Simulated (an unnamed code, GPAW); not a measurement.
## A Pd chain with a Ti atom bridging one bond: relaxation, then transmission at several levels

Wanted: T(E) of a Pd chain with a Ti atom bridging one bond at a relaxed geometry in two programs, beside the unrelaxed structure.

Calculated with GPAW 26.7.0 and the unnamed code; unnamed-code plane waves; relaxation of the junction with the lead ends held, in the first sound run; inputs show where later runs differ.

### Step 1. Starting point

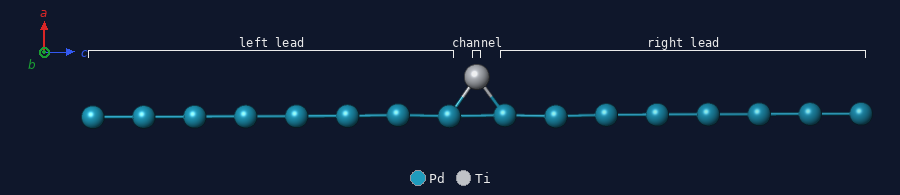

Start, viewed from the side, with the c axis across the page; palladium blue, titanium light grey.

The cell holds 17 atoms: 16 Pd and 1 Ti. Its edges and angles: a = 9.000 Å, b = 9.000 Å, c = 40.200 Å, α = 90.0°, β = 90.0°, γ = 90.0°. Regions: left lead, 8 atoms (8 Pd); channel, 1 atom (1 Ti); right lead, 8 atoms (8 Pd). Vacuum lies along a and b. The structure is stacked along c, and the current runs across the ab planes.

### Step 2. Relaxation

Transmission follows bond lengths closely, so the atoms between the held lead ends are relaxed first, from a slightly shaken start that lets symmetry break.

File input.yaml:

```yaml
crystal:
  lattice:
    - [9.0, 0.0, 0.0]
    - [0.0, 9.0, 0.0]
    - [0.0, 0.0, 40.2]
  atoms:
    - { symbol: Pd, position: [0.5, 0.5, 0.0310945274] }
    - { symbol: Pd, position: [0.5, 0.5, 0.0932835821] }
    - { symbol: Pd, position: [0.5, 0.5, 0.1554726368] }
    - { symbol: Pd, position: [0.5, 0.5, 0.2176616915] }
    - { symbol: Pd, position: [0.5, 0.5, 0.2798507463] }
    - { symbol: Pd, position: [0.5, 0.5, 0.342039801] }
    - { symbol: Pd, position: [0.5036708748, 0.5011281043, 0.4038258919] }
    - { symbol: Pd, position: [0.4957991938, 0.4936845958, 0.4664318196] }
    - { symbol: Ti, position: [0.7097473297, 0.4970928135, 0.4998343511] }
    - { symbol: Pd, position: [0.4998271799, 0.4924107239, 0.5342724975] }
    - { symbol: Pd, position: [0.493243848, 0.506198747, 0.5962118667] }
    - { symbol: Pd, position: [0.5, 0.5, 0.657960199] }
    - { symbol: Pd, position: [0.5, 0.5, 0.7201492537] }
    - { symbol: Pd, position: [0.5, 0.5, 0.7823383085] }
    - { symbol: Pd, position: [0.5, 0.5, 0.8445273632] }
    - { symbol: Pd, position: [0.5, 0.5, 0.9067164179] }
    - { symbol: Pd, position: [0.5, 0.5, 0.9689054726] }
kpoints:
  mp_grid: { grid: [1, 1, 2] }
hamiltonian:
  xc: pbe
scf:
  occupations: { method: fermi_dirac, width: 0.1 }
relax:
  f_tol: 0.03
  max_steps: 80
  constraints: [{ sites: [0, 1, 2, 3, 4, 5, 11, 12, 13, 14, 15, 16] }]
```

Command:

```console
> dft run input.yaml --threads 4 --pin off --max-ram 8192MiB --backend cpu --events-out ev --progress --plain --runs-dir out
```

Numbers of over 12 decimals in the logs are rounded to 6 here.

Log:

```text
Engine: dft, aarch64-unknown-linux-gnu
Pseudopotentials: kind: paw
Pseudopotential: Pd, paw, valence charge 18, recommended cutoff 420 eV (normal), Pd.paw
Pseudopotential: Ti, paw, valence charge 12, recommended cutoff 420 eV (normal), Ti.paw
Functional definition: PBE
  parameter kappa = 0.804
  parameter beta = 0.066725
  exchange = pbe_x(kappa = kappa, mu = beta*pi^2/3)
  correlation = pbe_c(beta = beta)
Crystal: 17 atoms, lattice volume = 3256.200 Å³
Basis set: ecut = 420 eV, 63571 PW (Γ), exchange–correlation on 128×128×540 points (8 copies of the dense FFT grid, shifted against one another)
Bands: 180, of which v1, the nominal top of the filled ones, is band 150 counted from 1 (149 counted from 0)
Symmetry: 1 space group operations
Space group: P1 (ITA 1), of the structure as read, at distance tolerance 1.5e-4 Å
k-points: 2
Non-local potential: Pd, projectors of the file, l = 0: 2, l = 1: 2, l = 2: 2, l = 3: 1
Non-local potential: Ti, projectors of the file, l = 0: 3, l = 1: 2, l = 2: 3, l = 3: 1
PAW form: soft (Blöchl's): semilocal exchange-correlation on the pseudo side does not see the compensation charge
PAW one-centre angular grid: Pd, 590 points (default); XC on 64 Gauss nodes
PAW one-centre angular grid: Ti, 590 points (default); XC on 64 Gauss nodes
Initial density: superposition of atomic densities (neutral atoms: chi_scale 0, normalization atom), corrected by the library's trained network
Initial wavefunctions: pseudopotential atomic-orbital guess
Functional: x = pbe(κ = 0.804, μ = 0.219515), c = pbe(β = 0.066725)
SCF iter   1: F=—  HF=-114026.079643 eV  |F-HF|=—  |Δ(HF+E_count)|=         —  Δρ=8.73e-3  dr2=2.81e1  ethr=1.77e-3  ⟨swp⟩=10.5  Hψ=1781  notcnv=0  defer=6
preconditioner: auto → LDOS  [metal: Δε(μ)=0.034 eV  Ē_g=3.494 eV  σ=0.100 eV  W_gap=0.09  n_scr=346 (ndim 8)  ℏωp=8.3 eV  f_vac=0.774  D(μ)=46.20/eV (n_scr^D=248)  β→1.0]
SCF iter   2: F=—  HF=-114037.110740 eV  |F-HF|=—  |Δ(HF+E_count)|=    1.10e1  Δρ=6.89e-2  dr2=6.17e2  ethr=1.77e-3  ⟨swp⟩=5.5  Hψ=844  notcnv=0  defer=7  recentre
SCF iter   3: F=—  HF=-114025.879304 eV  |F-HF|=—  |Δ(HF+E_count)|=    1.12e1  Δρ=8.16e-3  dr2=2.14e1  ethr=1.77e-3  ⟨swp⟩=5.5  Hψ=979  notcnv=0  defer=5
SCF iter   4: F=—  HF=-114025.561023 eV  |F-HF|=—  |Δ(HF+E_count)|=   3.18e-1  Δρ=5.98e-3  dr2=1.33e1  ethr=1.77e-3  ⟨swp⟩=1.5  Hψ=384  notcnv=0  defer=5
SCF iter   5: F=—  HF=-114025.319942 eV  |F-HF|=—  |Δ(HF+E_count)|=   2.41e-1  Δρ=3.47e-3  dr2=1.07e0  ethr=1.77e-3  ⟨swp⟩=2.0  Hψ=367  notcnv=0  defer=5
SCF iter   6: F=—  HF=-114025.395655 eV  |F-HF|=—  |Δ(HF+E_count)|=   7.57e-2  Δρ=5.32e-3  dr2=5.77e0  ethr=3.57e-4  ⟨swp⟩=2.0  Hψ=416  notcnv=0  defer=7  recentre
SCF iter   7: F=—  HF=-114025.329003 eV  |F-HF|=—  |Δ(HF+E_count)|=   6.67e-2  Δρ=3.77e-3  dr2=2.41e0  ethr=3.57e-4  ⟨swp⟩=1.0  Hψ=353  notcnv=0  defer=7
SCF iter   8: F=—  HF=-114025.312609 eV  |F-HF|=—  |Δ(HF+E_count)|=   1.64e-2  Δρ=3.02e-3  dr2=1.31e0  ethr=3.57e-4  ⟨swp⟩=2.5  Hψ=356  notcnv=0  defer=7
SCF iter   9: F=—  HF=-114025.294569 eV  |F-HF|=—  |Δ(HF+E_count)|=   1.80e-2  Δρ=1.18e-3  dr2=1.86e-1  ethr=3.57e-4  ⟨swp⟩=1.5  Hψ=354  notcnv=0  defer=7
SCF iter  10: F=—  HF=-114025.291597 eV  |F-HF|=—  |Δ(HF+E_count)|=   2.97e-3  Δρ=2.02e-4  dr2=1.66e-3  ethr=6.19e-5  ⟨swp⟩=1.0  Hψ=383  notcnv=0  defer=7
SCF iter  11: F=—  HF=-114025.292478 eV  |F-HF|=—  |Δ(HF+E_count)|=   8.81e-4  Δρ=2.52e-4  dr2=9.11e-3  ethr=5.54e-7  ⟨swp⟩=2.0  Hψ=651  notcnv=0  defer=7
SCF iter  12: F=—  HF=-114025.292484 eV  |F-HF|=—  |Δ(HF+E_count)|=   5.08e-6  Δρ=1.28e-4  dr2=2.25e-3  ethr=5.54e-7  ⟨swp⟩=1.0  Hψ=353  notcnv=0  defer=7
SCF iter  13: F=—  HF=-114025.292489 eV  |F-HF|=—  |Δ(HF+E_count)|=   5.00e-6  Δρ=2.63e-5  dr2=6.10e-5  ethr=5.54e-7  ⟨swp⟩=1.0  Hψ=353  notcnv=0  defer=7
SCF iter  14: F=-114025.292487 eV  HF=-114025.292496 eV  |F-HF|=9.21e-6  |Δ(HF+E_count)|=   7.42e-6  Δρ=1.45e-5  dr2=1.39e-5  ethr=7.50e-9  ⟨swp⟩=4.0  Hψ=1021  notcnv=0
SCF 1 converged in 14 iterations: F = -114025.292487 eV  dr2 = 1.39e-5
  greatest PAW one-centre occupation: 0.999 electrons in one spin orbital (limit 2), on the Pd atom at site 6 (counted from 0), in its partial waves of l = 0
relax step   1: F+E_penalty+E_count = -114025.29248679 eV  Δ(F+E_penalty+E_count) = +0.000e0 eV  max|allowed force component| = 2.666e0 eV/Å  Δτ_max = 0.0000 Å  (14 SCF iters, dr2 threshold 2.25e-5 eV, accepted)
Initial density: handed on by an earlier stage of this run
Initial wavefunctions: those handed on with the density
iter 1 solved again at ethr=7.28e-4 eV; its pass at ethr=3.10e-3 eV (dr2=2.18e0 eV) is discarded
SCF iter   1: F=—  HF=-114025.733428 eV  |F-HF|=—  |Δ(HF+E_count)|=         —  Δρ=4.38e-3  dr2=2.17e0  ethr=7.28e-4  ⟨swp⟩=1.5  Hψ=1372  notcnv=0  defer=7
preconditioner: auto → LDOS  [metal: Δε(μ)=0.016 eV  Ē_g=3.559 eV  σ=0.100 eV  W_gap=0.04  n_scr=346 (ndim 8)  ℏωp=8.3 eV  f_vac=0.778  D(μ)=45.87/eV (n_scr^D=240)  β→1.0]
SCF iter   2: F=—  HF=-114025.721410 eV  |F-HF|=—  |Δ(HF+E_count)|=   1.20e-2  Δρ=5.67e-3  dr2=3.67e0  ethr=7.23e-4  ⟨swp⟩=2.5  Hψ=571  notcnv=0  defer=7
SCF iter   3: F=—  HF=-114025.658520 eV  |F-HF|=—  |Δ(HF+E_count)|=   6.29e-2  Δρ=1.59e-3  dr2=3.40e-1  ethr=7.23e-4  ⟨swp⟩=2.0  Hψ=601  notcnv=0  defer=7
SCF iter   4: F=—  HF=-114025.652338 eV  |F-HF|=—  |Δ(HF+E_count)|=   6.18e-3  Δρ=6.10e-4  dr2=4.65e-2  ethr=1.13e-4  ⟨swp⟩=1.0  Hψ=383  notcnv=0  defer=7
SCF iter   5: F=—  HF=-114025.652198 eV  |F-HF|=—  |Δ(HF+E_count)|=   1.40e-4  Δρ=1.34e-4  dr2=1.53e-3  ethr=1.55e-5  ⟨swp⟩=1.0  Hψ=353  notcnv=0  defer=7
SCF iter   6: F=—  HF=-114025.652279 eV  |F-HF|=—  |Δ(HF+E_count)|=   8.06e-5  Δρ=5.77e-5  dr2=3.89e-4  ethr=5.09e-7  ⟨swp⟩=2.0  Hψ=411  notcnv=0  defer=7
SCF iter   7: F=-114025.652272 eV  HF=-114025.652305 eV  |F-HF|=3.33e-5  |Δ(HF+E_count)|=   2.65e-5  Δρ=2.82e-5  dr2=5.11e-5  ethr=3.33e-8  ⟨swp⟩=3.5  Hψ=1111  notcnv=0
SCF 2 converged in 7 iterations: F = -114025.652272 eV  dr2 = 5.11e-5
  greatest PAW one-centre occupation: 0.999 electrons in one spin orbital (limit 2), on the Pd atom at site 11 (counted from 0), in its partial waves of l = 0
relax step   2: F+E_penalty+E_count = -114025.65227191 eV  Δ(F+E_penalty+E_count) = -3.598e-1 eV  max|allowed force component| = 1.220e0 eV/Å  Δτ_max = 0.1929 Å  (7 SCF iters, dr2 threshold 1.00e-4 eV, accepted)
iter 1 solved again at ethr=7.15e-4 eV; its pass at ethr=3.10e-3 eV (dr2=2.15e0 eV) is discarded
SCF iter   1: F=—  HF=-114025.955517 eV  |F-HF|=—  |Δ(HF+E_count)|=         —  Δρ=5.88e-3  dr2=2.14e0  ethr=7.15e-4  ⟨swp⟩=1.0  Hψ=1403  notcnv=0  defer=7
preconditioner: auto → LDOS  [metal: Δε(μ)=0.027 eV  Ē_g=3.582 eV  σ=0.100 eV  W_gap=0.07  n_scr=346 (ndim 8)  ℏωp=8.3 eV  f_vac=0.778  D(μ)=46.24/eV (n_scr^D=248)  β→1.0]
SCF iter   2: F=—  HF=-114025.888001 eV  |F-HF|=—  |Δ(HF+E_count)|=   6.75e-2  Δρ=5.37e-3  dr2=2.33e0  ethr=7.14e-4  ⟨swp⟩=4.0  Hψ=614  notcnv=0  defer=9
SCF iter   3: F=—  HF=-114025.775103 eV  |F-HF|=—  |Δ(HF+E_count)|=   1.13e-1  Δρ=1.18e-3  dr2=1.75e-1  ethr=7.14e-4  ⟨swp⟩=2.5  Hψ=453  notcnv=0  defer=7
SCF iter   4: F=—  HF=-114025.775026 eV  |F-HF|=—  |Δ(HF+E_count)|=   7.67e-5  Δρ=3.95e-4  dr2=1.39e-2  ethr=5.83e-5  ⟨swp⟩=1.0  Hψ=353  notcnv=0  defer=7
SCF iter   5: F=—  HF=-114025.775334 eV  |F-HF|=—  |Δ(HF+E_count)|=   3.08e-4  Δρ=1.77e-4  dr2=2.05e-3  ethr=4.64e-6  ⟨swp⟩=2.0  Hψ=395  notcnv=0  defer=7
SCF iter   6: F=—  HF=-114025.775332 eV  |F-HF|=—  |Δ(HF+E_count)|=   2.44e-6  Δρ=6.63e-5  dr2=3.32e-4  ethr=6.82e-7  ⟨swp⟩=2.0  Hψ=552  notcnv=0  defer=7
SCF iter   7: F=-114025.775377 eV  HF=-114025.775413 eV  |F-HF|=3.64e-5  |Δ(HF+E_count)|=   8.19e-5  Δρ=3.35e-5  dr2=7.41e-5  ethr=3.10e-8  ⟨swp⟩=3.5  Hψ=1279  notcnv=0
SCF 3 converged in 7 iterations: F = -114025.775377 eV  dr2 = 7.41e-5
relax step   3: F+E_penalty+E_count = -114025.77537706 eV  Δ(F+E_penalty+E_count) = -1.231e-1 eV  max|allowed force component| = 7.618e-1 eV/Å  Δτ_max = 0.2000 Å  (7 SCF iters, dr2 threshold 9.30e-5 eV, accepted)
[... from here on, the SCF cycles and remarks between the steps are left out ...]
relax step   4: F+E_penalty+E_count = -114025.90313949 eV  Δ(F+E_penalty+E_count) = -1.278e-1 eV  max|allowed force component| = 3.297e-1 eV/Å  Δτ_max = 0.1956 Å  (8 SCF iters, dr2 threshold 1.00e-4 eV, accepted)
relax step   5: F+E_penalty+E_count = -114026.01901629 eV  Δ(F+E_penalty+E_count) = -1.159e-1 eV  max|allowed force component| = 1.735e-1 eV/Å  Δτ_max = 0.1960 Å  (9 SCF iters, dr2 threshold 2.04e-5 eV, accepted)
relax step   6: F+E_penalty+E_count = -114026.09348997 eV  Δ(F+E_penalty+E_count) = -7.447e-2 eV  max|allowed force component| = 1.401e-1 eV/Å  Δτ_max = 0.1949 Å  (10 SCF iters, dr2 threshold 5.64e-6 eV, accepted)
relax step   7: F+E_penalty+E_count = -114026.13001178 eV  Δ(F+E_penalty+E_count) = -3.652e-2 eV  max|allowed force component| = 8.717e-2 eV/Å  Δτ_max = 0.2000 Å  (8 SCF iters, dr2 threshold 5.44e-6 eV, accepted)
relax step   8: F+E_penalty+E_count = -114026.15188521 eV  Δ(F+E_penalty+E_count) = -2.187e-2 eV  max|allowed force component| = 5.562e-2 eV/Å  Δτ_max = 0.1966 Å  (9 SCF iters, dr2 threshold 2.94e-6 eV, accepted)
relax step   9: F+E_penalty+E_count = -114026.16472357 eV  Δ(F+E_penalty+E_count) = -1.284e-2 eV  max|allowed force component| = 5.761e-2 eV/Å  Δτ_max = 0.1950 Å  (10 SCF iters, dr2 threshold 1.20e-6 eV, accepted)
relax step  10: F+E_penalty+E_count = -114026.17024369 eV  Δ(F+E_penalty+E_count) = -5.520e-3 eV  max|allowed force component| = 2.014e-2 eV/Å  Δτ_max = 0.2000 Å  (10 SCF iters, dr2 threshold 1.35e-6 eV, accepted)
relax step  11: F+E_penalty+E_count = -114026.17024448 eV  Δ(F+E_penalty+E_count) = -7.935e-7 eV  max|allowed force component| = 2.017e-2 eV/Å  Δτ_max = 0.0000 Å  (4 SCF iters, accepted)
relax step  12: F+E_penalty+E_count = -114026.17095248 eV  Δ(F+E_penalty+E_count) = -7.080e-4 eV  max|allowed force component| = 2.034e-2 eV/Å  Δτ_max = 0.0836 Å  (10 SCF iters, accepted)
relax step  13: F+E_penalty+E_count = -114026.17124862 eV  Δ(F+E_penalty+E_count) = -2.961e-4 eV  max|allowed force component| = 1.543e-2 eV/Å  Δτ_max = 0.0395 Å  (9 SCF iters, accepted)
SCF iter   1: F=—  HF=-114026.173285 eV  |F-HF|=—  |Δ(HF+E_count)|=         —  Δρ=6.98e-4  dr2=2.30e-2  ethr=4.37e-5  ⟨swp⟩=4.0  Hψ=733  notcnv=0  defer=11
preconditioner: auto → LDOS  [metal: Δε(μ)=0.037 eV  Ē_g=3.560 eV  σ=0.100 eV  W_gap=0.09  n_scr=346 (ndim 8)  ℏωp=8.3 eV  f_vac=0.776  D(μ)=48.03/eV (n_scr^D=264)  β→1.0]
SCF iter   2: F=—  HF=-114026.172285 eV  |F-HF|=—  |Δ(HF+E_count)|=   1.00e-3  Δρ=4.39e-4  dr2=8.99e-3  ethr=7.66e-6  ⟨swp⟩=2.0  Hψ=645  notcnv=0  defer=11
SCF iter   3: F=—  HF=-114026.170462 eV  |F-HF|=—  |Δ(HF+E_count)|=   1.82e-3  Δρ=1.15e-4  dr2=8.77e-4  ethr=3.00e-6  ⟨swp⟩=2.0  Hψ=616  notcnv=0  defer=11
SCF iter   4: F=—  HF=-114026.170454 eV  |F-HF|=—  |Δ(HF+E_count)|=   7.21e-6  Δρ=3.76e-5  dr2=6.30e-5  ethr=2.92e-7  ⟨swp⟩=2.0  Hψ=403  notcnv=0  defer=11
SCF iter   5: F=—  HF=-114026.171353 eV  |F-HF|=—  |Δ(HF+E_count)|=   8.99e-4  Δρ=1.21e-5  dr2=1.28e-5  ethr=2.10e-8  ⟨swp⟩=2.0  Hψ=643  notcnv=0  defer=11
SCF iter   6: F=—  HF=-114026.171356 eV  |F-HF|=—  |Δ(HF+E_count)|=   2.65e-6  Δρ=5.83e-6  dr2=2.52e-6  ethr=4.27e-9  ⟨swp⟩=2.0  Hψ=406  notcnv=0  defer=11
SCF iter   7: F=—  HF=-114026.171357 eV  |F-HF|=—  |Δ(HF+E_count)|=   6.73e-7  Δρ=2.41e-6  dr2=4.64e-7  ethr=8.40e-10  ⟨swp⟩=2.0  Hψ=526  notcnv=0  defer=11
SCF iter   8: F=-114026.171357 eV  HF=-114026.171357 eV  |F-HF|=1.08e-9  |Δ(HF+E_count)|=   1.34e-7  Δρ=8.29e-7  dr2=3.80e-8  ethr=3.33e-11  ⟨swp⟩=4.0  Hψ=1154  notcnv=0
SCF 14 converged in 8 iterations: F = -114026.171357 eV  dr2 = 3.80e-8
relax step  14: F+E_penalty+E_count = -114026.17135688 eV  Δ(F+E_penalty+E_count) = -1.083e-4 eV  max|allowed force component| = 7.297e-3 eV/Å  Δτ_max = 0.0331 Å  (8 SCF iters, accepted)
SCF converged after 8 iterations
Free energy (F): -114026.171357 eV
Harris-Foulkes:  -114026.171357 eV  (|F-HF|=1.08e-9)
Internal energy: -114024.639782 eV  (E = F + TS)
E sigma→0 (E₀):  -114025.405570 eV
Entropy (-TS):   -1.531575 eV (-90.093 meV/atom)
Fermi energy:    -3.131141 eV
--- Per-component energies (eV) ---
  E_band       = -8876.899457
  E_kinetic    = 8506.691460
  E_local      = -104366.186031  (includes V_loc(G=0)·N_el)
  E_nonlocal   = 3523.483937
  E_hartree    = 46196.434859
  E_xc         = -2747.802454
  E_vxc        = -3437.684092  (∫ρ·V_xc dr)
  E_paw        = -61084.717667  (= ΣΔE_a)
  E_vpaw       = -5496.079913  (= ΣTr[D̂ρ^β])
  E_aug_tail   = 0.003390  (compensation charges beyond the density's cutoff)
  E_ewald      = -4052.547277
  E_smearing   = -1.531575  (= −TS)
  E_closure    = -0.000000  (closes the sum)
  Σ components = -114026.171357   (vs F -114026.171357, Δ=0.00e0)
--- Forces (eV/Å), atoms counted from 1 ---
  atom   1  Pd    -0.00042437    -0.00017376    -0.00042019
  atom   2  Pd     0.00094140     0.00051064     0.00671515
  atom   3  Pd     0.00319420     0.00180147     0.00572367
  atom   4  Pd     0.00502195     0.00224284     0.03275216
  atom   5  Pd     0.03038734     0.01518158    -0.01571342
  atom   6  Pd    -0.03715148    -0.02240728     0.04878200
  atom   7  Pd    -0.00198191     0.00170349     0.00026132
  atom   8  Pd     0.00465065     0.00260080     0.00324623
  atom   9  Ti    -0.00729725    -0.00147981    -0.00245491
  atom  10  Pd     0.00223094     0.00166957    -0.00161269
  atom  11  Pd    -0.00169146     0.00111534     0.00033972
  atom  12  Pd    -0.03695872    -0.02290624    -0.04848661
  atom  13  Pd     0.03039263     0.01566778     0.01565054
  atom  14  Pd     0.00502771     0.00235512    -0.03278140
  atom  15  Pd     0.00318042     0.00184494    -0.00567611
  atom  16  Pd     0.00093256     0.00052780    -0.00674078
  atom  17  Pd    -0.00042695    -0.00017484     0.00041759
  max |Σ_I F_I| component: 7.94e-5 eV/Å
--- Relaxed structure (14 steps of the walk, 14 accepted, 0 SCFs on fresh bases) ---
  F+E_penalty+E_count = -114026.17135688 eV   max|allowed force component| = 7.297e-3 eV/Å
  atoms:
    - { symbol: Pd, position: [0.5, 0.5, 0.0310945274] }
    - { symbol: Pd, position: [0.5, 0.5, 0.0932835821] }
    - { symbol: Pd, position: [0.5, 0.5, 0.1554726368] }
    - { symbol: Pd, position: [0.5, 0.5, 0.217662] }
    - { symbol: Pd, position: [0.5, 0.5, 0.2798507463] }
    - { symbol: Pd, position: [0.5, 0.5, 0.342039801] }
    - { symbol: Pd, position: [0.597014, 0.551576, 0.400778] }
    - { symbol: Pd, position: [0.480195, 0.480955, 0.456807] }
    - { symbol: Ti, position: [0.600254, 0.559509, 0.500008] }
    - { symbol: Pd, position: [0.480535, 0.481056, 0.543256] }
    - { symbol: Pd, position: [0.596742, 0.552915, 0.599261] }
    - { symbol: Pd, position: [0.5, 0.5, 0.657960199] }
    - { symbol: Pd, position: [0.5, 0.5, 0.7201492537] }
    - { symbol: Pd, position: [0.5, 0.5, 0.7823383085] }
    - { symbol: Pd, position: [0.5, 0.5, 0.8445273632] }
    - { symbol: Pd, position: [0.5, 0.5, 0.906716] }
    - { symbol: Pd, position: [0.5, 0.5, 0.9689054726] }
```

Run time: 8.1 min. Hardware: 4 threads of Arm Neoverse N1, shared host; peak memory 4.9 GiB.

The steps of the relaxation:

| step | energy less that of the first step (eV) | largest force component (eV/Å) |
| --- | --- | --- |
| 1 | 0.0000 | 2.6663 |
| 2 | -0.3598 | 1.2196 |
| 3 | -0.4829 | 0.7618 |
| 4 | -0.6107 | 0.3297 |
| 5 | -0.7265 | 0.1735 |
| 6 | -0.8010 | 0.1401 |
| 7 | -0.8375 | 0.0872 |
| 8 | -0.8594 | 0.0556 |
| 9 | -0.8722 | 0.0576 |
| 10 | -0.8778 | 0.0201 |
| 11 | -0.8778 | 0.0202 |
| 12 | -0.8785 | 0.0203 |
| 13 | -0.8788 | 0.0154 |
| 14 | -0.8789 | 0.0073 |

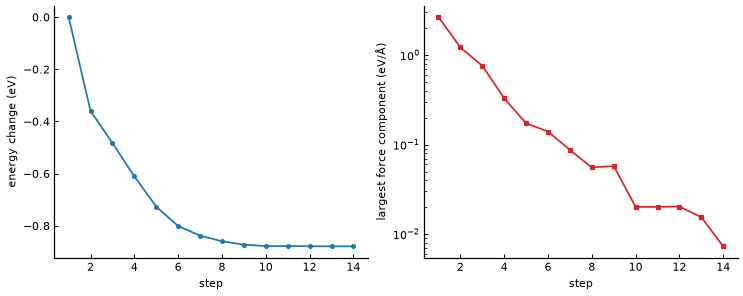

Energy and largest force along the relaxation.

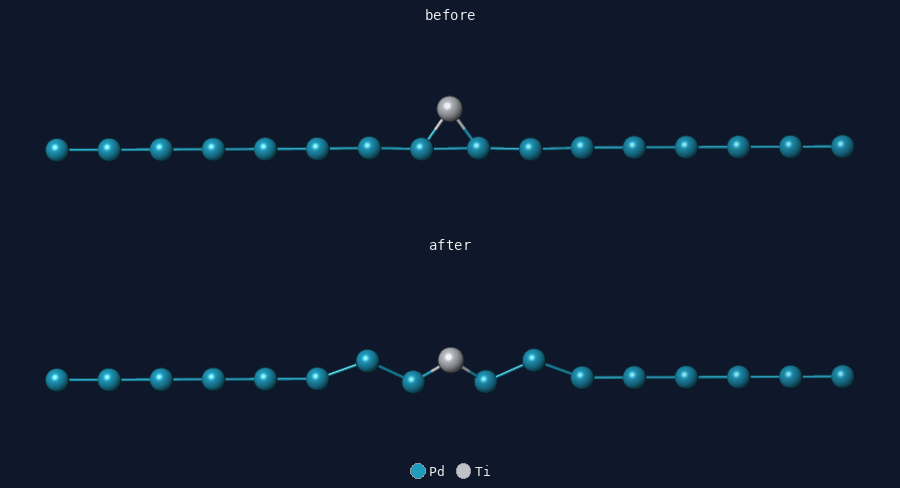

The structure before and after the relaxation, drawn at the same scale.

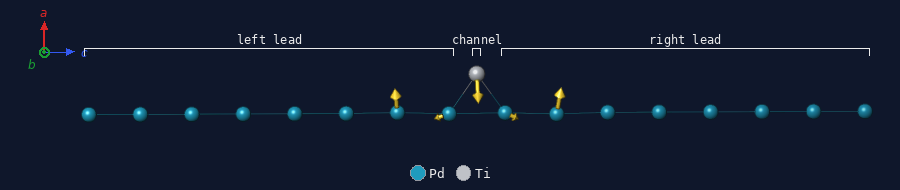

Displacements in the relaxation, exaggerated; the longest in the cell stands for 1.13 Å.

The atoms that moved most (Å):

| atom | dx | dy | dz | length |
| --- | --- | --- | --- | --- |
| Ti9 | -0.985 | 0.562 | 0.007 | 1.134 |
| Pd11 | 0.931 | 0.420 | 0.123 | 1.029 |
| Pd7 | 0.840 | 0.454 | -0.123 | 0.963 |
| Pd8 | -0.140 | -0.115 | -0.387 | 0.427 |
| Pd10 | -0.174 | -0.102 | 0.361 | 0.414 |

Numbers from this step:

| Item | Value |
| --- | --- |
| free energy | -114026.1714 eV |
| smearing term TS | 1.532 eV |
| symmetry operations | 1 |

The relaxation lowered the energy of the cell by 0.879 eV.

[end of part 1 of 4]

[Logs are printed without paths, hosts, clocks, repeated set-up lines and the standing remarks that a program may print on its own settings, such as how far it seeks lower states.]

[Hosts, paths, dates, database ids (printed as entryN), source tags and the programs' standing remarks are cut or masked in the printed files.]
